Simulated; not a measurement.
AlBrH₃NO

Input

```
crystal:
  periodic: [false, false, false]
  atoms:
    - { symbol: Al, position_ang: [0.341035, 0.174188, -0.042108] }
    - { symbol: Br, position_ang: [1.718592, -1.617155, 0.695788] }
    - { symbol: "N", position_ang: [-1.253782, -0.54837, 0.09735] }
    - { symbol: H, position_ang: [-1.096503, -1.499747, 0.444801] }
    - { symbol: O, position_ang: [0.805762, 1.735671, -0.548578] }
    - { symbol: H, position_ang: [-2.232041, -0.310743, -0.057468] }
    - { symbol: H, position_ang: [1.717038, 2.066056, -0.589885] }
basis:
  gaussian: { orbitals: def2-SVP }
hamiltonian:
  xc: blyp
relax:
  f_tol: 0.03
  max_steps: 50
output:
  orbitals: {}
```

Run with:

```sh
dft run input.yaml --threads 2 --pin off --max-ram 3072MiB --backend cpu --events-out ev --progress --plain --runs-dir out
```

The fields are those of the relaxed geometry.

Computed with RKS BLYP/def2-SVP.

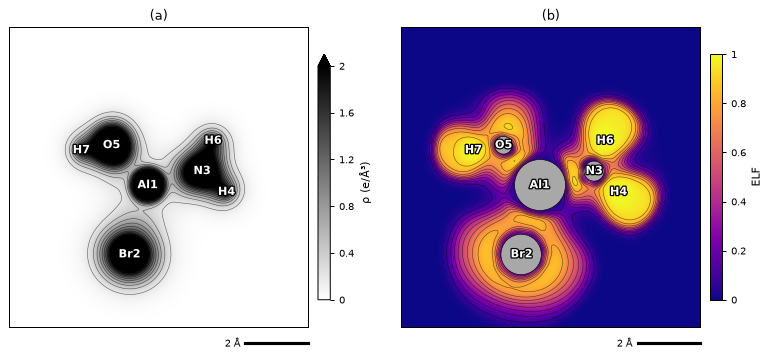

Figure 1. (a) total electron density; (b) ELF on the molecular plane. Grey discs cover the atomic cores in the ELF map.

> Describe what can be read from this map.

The section cuts through Al, Br, N, H and O sites. Al–O (1.72 Å): the density is about 0.8 e/Å³ at the midpoint; the ELF peaks at about 0.90 in the valence shell of O, 0.6 Å from its nucleus, and is about 0.40 at the midpoint. Al–N (1.77 Å): ρ at the midpoint is about 0.83 e/Å³; the ELF peaks at about 0.90 in the valence shell of N, 0.7 Å from its nucleus, and is about 0.60 at the midpoint. Al–Br (2.29 Å): ρ is about 0.61 e/Å³ halfway; the ELF peaks at about 0.85 in the valence shell of Br, 1.1 Å from its nucleus, and is about 0.85 at the midpoint. O–H (0.97 Å): the density is about 3.5 e/Å³ at the midpoint; the ELF climbs to about 1 towards the hydrogen, as it does in any bond to H; a covalent bond by its length. N–H (1.02 Å): ρ is about 2.7 e/Å³ halfway; the ELF climbs to about 1 towards the hydrogen (an ordinary covalent bond to hydrogen). The ELF also peaks beside Br2 and O5, away from the bonds: lone-pair regions.

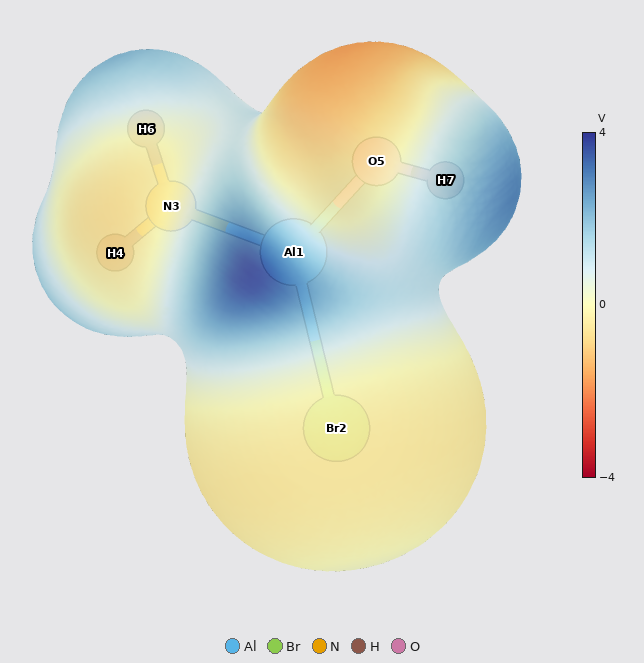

Figure 2. The molecular electrostatic potential painted on the density surface at 0.004 e/bohr³, seen at a tilt; the colour scale runs from red (negative) to blue (positive).

> Describe the electrostatic potential map.

The most negative region (about −1.6 V) lies over O5, the most positive (about +3.7 V) over Al1. Br2 shows a σ-hole: about +0.2 V at the tip opposite its bond, against about −0.4 V on its flanks. O5 is a likely acceptor of a hydrogen bond.

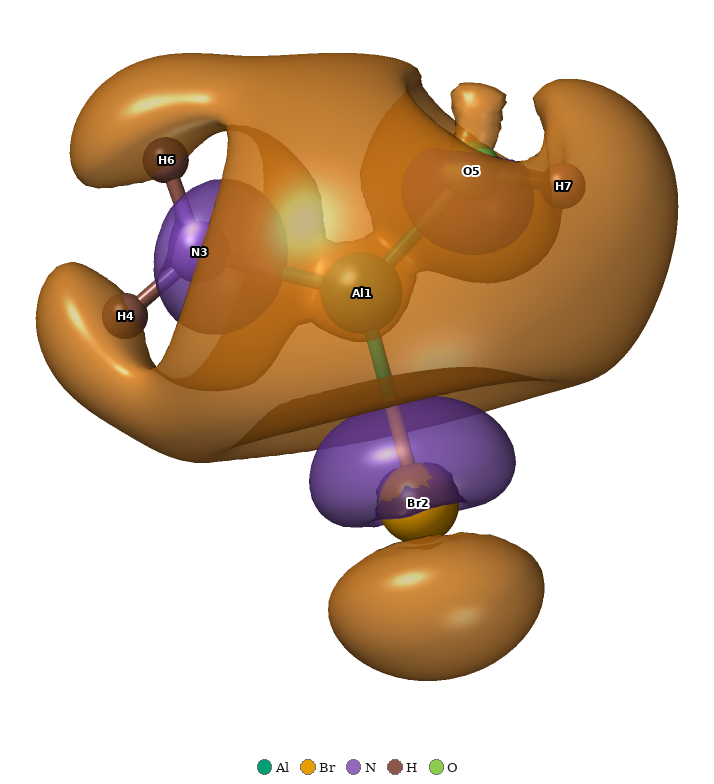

Figure 3. The LUMO at ±0.06 Å⁻³ᐟ² (orange and purple are the two phases), seen across its widest extent.

> What is the character of this orbital?

It lies mainly on Al1 (about 50 %), Br2 (about 20 %), O5 (about 10 %), N3 (about 10 %) and H7 (about 5 %); it is symmetric in the molecular plane (an in-plane orbital: σ, lone-pair or in-plane π type). Its energy is −1.06 eV.

Run time: the BLYP/def2-SVP relaxation behind this (7 atoms in its input) took 14 s on 2 threads of Intel Xeon Platinum 8259CL (Skylake/Cascade Lake), with a peak memory of 0.17 GiB. The host was shared, and the program was a development build.
